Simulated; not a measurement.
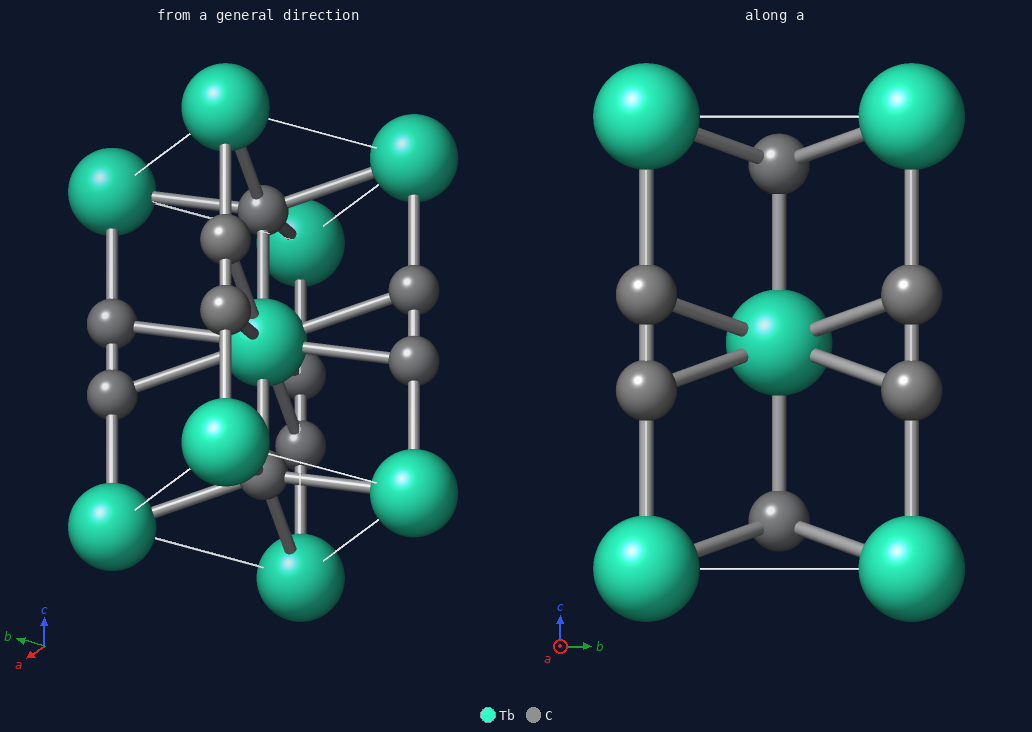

View from a general direction and along the a axis, drawn as a ball-and-stick model. Atoms at the boundary of the conventional unit cell (the box) are drawn once for each face, edge or corner they touch.

Determine the stoichiometry.

TbC2. The cell holds 2 Tb, 4 C, counting shared atoms by their share.

What are the crystal system and the lattice centring?

Body-centred tetragonal.

What is Tb bonded to?

Ten C.

How far does the bonding extend?

The bonds build a three-dimensional framework.

The model was built from a structure type known for this compound. It was relaxed at fixed volume with DFT PBE, scalar-relativistic, plane waves, PAW.

At this level of theory the cell isn't at rest (compressed, at 5 GPa), so its distances can differ from those at equilibrium, the more so the softer the solid.

Timing: the PBE fixed-volume relaxation behind this (3 atoms in its input) took 40 s of wall time on 2 threads of Arm Neoverse V2, with a peak memory of 0.51 GiB. The host was shared with other jobs. The program was a development build.
